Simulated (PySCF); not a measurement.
EPR calculation of NiF4

The run: EPR calculation of NiF4 (nickel tetrafluoride), multiplicity 3. Method and program: UKS BHandHLYP, IGLO-III on F, def2-TZVP-core on Ni, non-relativistic, mean-field spin-orbit, GIAO (PySCF 2.14.0).

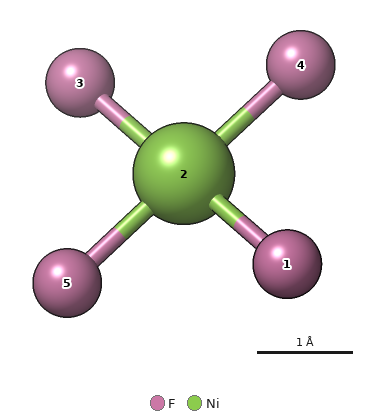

The input geometry (ball-and-stick view, seen at an oblique angle; atoms are numbered from 1 in the order of the input). Sticks mark near contacts.

Input
```
{"job": {"kind": "epr", "xc": "BHandHLYP"}, "charge": 0, "multiplicity": 3}
F     -0.407203     1.630649    -0.230793
Ni     0.006693    -0.006658    -0.006613
F      0.419176    -1.643063     0.226005
F     -1.626010    -0.447192    -0.214905
F      1.640989     0.432426     0.188610
```

The first line tells a small driver script what to run in PySCF; the rest is the geometry in Å.

Hardware: 1 CPU thread, shared host.

Launched with:
```bash
OMP_NUM_THREADS=1 python <driver script> task.json out
```

The program's output
```
starts in def2-SVP, energy above the lowest (Eh): 0.00000 0.00316 0.00946
UKS, coarse grid
  cycle   1  E = -1907.09769959  |g| = 2.58e+00
  cycle   2  E = -1905.64538721  |g| = 3.23e+00
  cycle   3  E = -1906.55345844  |g| = 2.28e+00
  cycle   4  E = -1907.49103545  |g| = 4.18e-01
  cycle   5  E = -1907.50396759  |g| = 3.52e-01
  cycle   6  E = -1907.54344852  |g| = 5.46e-02
  cycle   7  E = -1907.54457624  |g| = 3.89e-02
  cycle   8  E = -1907.54548274  |g| = 1.78e-02
  cycle   9  E = -1907.54599807  |g| = 1.06e-02
  cycle  10  E = -1907.54634010  |g| = 7.28e-03
  cycle  11  E = -1907.54643247  |g| = 5.43e-03
  cycle  12  E = -1907.54647642  |g| = 3.10e-03
  cycle  13  E = -1907.54650062  |g| = 2.07e-03
  cycle  14  E = -1907.54653036  |g| = 1.10e-03
  cycle  15  E = -1907.54653345  |g| = 7.30e-04
UKS, final grid
  cycle   1  E = -1907.54676432  |g| = 1.27e-03
  cycle   2  E = -1907.54676357  |g| = 2.91e-03
  cycle   3  E = -1907.54676552  |g| = 4.85e-04
  cycle   4  E = -1907.54676581  |g| = 4.17e-04
  cycle   5  E = -1907.54676786  |g| = 2.19e-04
  cycle   6  E = -1907.54676829  |g| = 1.56e-04
  cycle   7  E = -1907.54676841  |g| = 8.47e-05
  cycle   8  E = -1907.54676843  |g| = 5.15e-05
  cycle   9  E = -1907.54676844  |g| = 3.67e-05
  cycle  10  E = -1907.54676844  |g| = 3.08e-05
  cycle  11  E = -1907.54676845  |g| = 2.58e-05
E = -1907.54676845 Eh   <S^2> = 2.0909 (exact 2.0000)
g shifts (ppm)      1          2          3
  rmc         -1161      -1161      -1161
  gc            124         99        115
  oz_so      101795     446194     577841
  total      100759     445132     576795
hyperfine (MHz)  atom isotope    a_iso     a_fc   dipolar eigenvalues
    0   19F      95.33      95.33   -195.52     84.61    110.91
    1  61Ni      -8.33      -8.33    -17.15      3.05     14.10
    2   19F      95.26      95.26   -196.32     84.94    111.38
    3   19F      95.20      95.20   -196.27     84.93    111.34
    4   19F      95.30      95.30   -195.80     84.65    111.15
zero-field splitting (cm-1)  D = 126.2335  E = 19.1549  (spin-spin -0.2741, spin-orbit 125.9747)
```

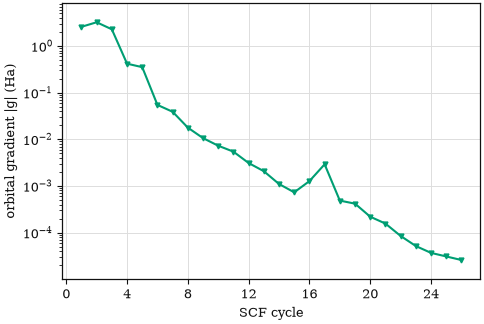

Convergence of the self-consistent field: orbital gradient |g| against the SCF cycle. All cycles printed in the log are drawn one after another.

Results in brief

```csv
quantity,value
outcome,converged
total energy,−1907.546768 hartree
⟨S²⟩,2.091
isotropic g,2.3765
wall time,2 min
peak memory,0.88 GiB
```

Notes

DFT tends to underestimate g shifts of metal centres. Checks after the run noted: orbitally degenerate or nearly so: second-order g, spin-orbit hyperfine and D do not apply.

Hardware: one thread of Arm Neoverse V2. The machine was shared with other jobs.
